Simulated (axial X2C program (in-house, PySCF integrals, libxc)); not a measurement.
**Relativistic diatomic calculation, with input and output: AtSb⁺**

AtSb⁺. The reference is closed-shell AtSb²⁺; the roots are the vertical energy changes on adding an electron to it, which gives states of AtSb⁺. The distance is the PBE0 minimum at charge 1. Computed at this level: EOM-EA-CCSD, two-component X2C with atomic mean-field Coulomb and Gaunt terms, At dyall-acv3z, Sb dyall-acv3z (cores contracted) (axial X2C program (in-house, PySCF integrals, libxc)).

## Results in brief

- outcome: converged
- HF energy of the reference AtSb²⁺: −29352.96157 hartree
- MP2 energy of the reference AtSb²⁺: −29353.16355 hartree
- CCSD energy of the reference AtSb²⁺ (with the MP2 share of the virtual spinors left out of the coupled-cluster step): −29353.18499 hartree
- CCSD(T) energy of the reference AtSb²⁺: −29353.19742 hartree
- T1 diagnostic (spinor form; for a closed shell √2 times the usual value): 0.059
- hardware: 1 thread of Intel Xeon @ 3.00GHz (Skylake/Cascade Lake), 64 GiB of memory available, shared host
- wall time: 24 s
- peak memory: 0.9 GiB

## The input
```
{"zs": [85, 51], "q": 1, "bas": ["dyall-acv3z", "dyall-acv3z"], "r0": 2.87, "eom": "ea", "thr": -1.0, "nmax": 92, "grid": [1, 0.96, 1.045, 0.92, 1.09, 1.15]}
```

The line is the task of a batch: nuclear charges, charge, bases, a first guess of the distance and further settings. This report covers the levels named above. The log is that of the reference distance 2.704 Å.

Launched within a batch (the task file carries these settings):
```bash
python <driver script> task.json out
```

## Output
```
two-component X2C + atomic mean field  HF
basis functions 304  fitting functions 1619  grid points 5802
iter        total energy     max residual
   1     -29352.910964620     9.60e-01
   2     -29352.959254245     6.34e-03
   3     -29352.960564250     3.52e-03
   4     -29352.961170975     1.66e-03
   5     -29352.961367634     7.33e-04
   6     -29352.961452694     4.84e-04
   7     -29352.961500942     4.68e-04
   8     -29352.961531022     2.98e-04
   9     -29352.961548012     2.00e-04
  10     -29352.961558451     1.33e-04
  11     -29352.961566094     5.48e-05
  12     -29352.961567277     2.40e-05
  13     -29352.961567371     9.31e-06
  14     -29352.961567381     2.77e-06
  15     -29352.961567382     4.08e-07
converged
one-electron -41728.49600958  Coulomb 12137.59476467  exact exchange -583.68096895  xc functional 0.00000000  nuclear repulsion 848.36657150  atomic mean-field constant -26.74592502
correlated 10  virtual 358  natural virtual 92  E(MP2) -0.201983432  MP2 remainder -0.022831706
iter   CCSD correlation   residual
   1     -0.188531774   1.66e-01
   2     -0.196055899   8.49e-02
   3     -0.199978980   4.25e-02
   4     -0.200344020   1.77e-02
   5     -0.200556677   7.53e-03
   6     -0.200580471   2.62e-03
   7     -0.200585322   1.00e-03
   8     -0.200593605   4.85e-04
   9     -0.200589886   2.51e-04
  10     -0.200592815   1.30e-04
  11     -0.200590912   6.95e-05
  12     -0.200591337   3.75e-05
  13     -0.200591391   1.75e-05
  14     -0.200591519   8.97e-06
  15     -0.200591656   3.60e-06
  16     -0.200591659   1.24e-06
(T) -0.012432996312423103  T1 0.0589  D1 0.1051  max T2 0.124
EOM-EA-CCSD roots
2*Omega      energy/Eh   energy/eV  one-particle weight
    1      -0.50115660    -13.6372      0.937
    1      -0.39026519    -10.6197      0.945
    1      -0.33311830     -9.0646      0.002
    1      -0.31550714     -8.5854      0.002
    1      -0.29389299     -7.9972      0.001
    3      -0.47744912    -12.9921      0.943
    3      -0.33403876     -9.0897      0.000
    3      -0.30996661     -8.4346      0.005
    3      -0.27784493     -7.5605      0.026
    5      -0.33254561     -9.0490      0.000
    5      -0.29418456     -8.0052      0.014
    7      -0.30474891     -8.2926      0.001
```

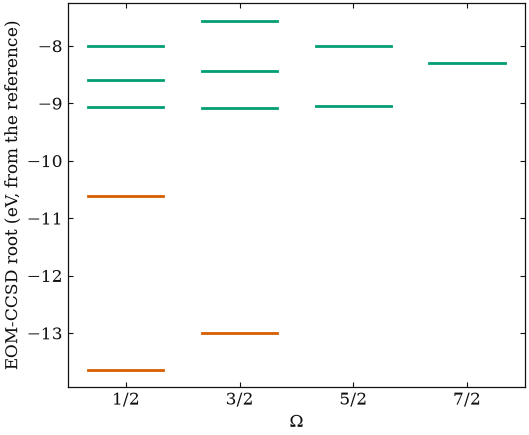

Fig. 1: EOM-CCSD roots by Ω at 2.70 Å; roots whose one-particle weight is under 0.8 have the second colour. The lowest has Ω = 1/2 and lies at −13.637 eV, with one-particle weight 0.94. 9 of the 12 roots are less well described at this level.
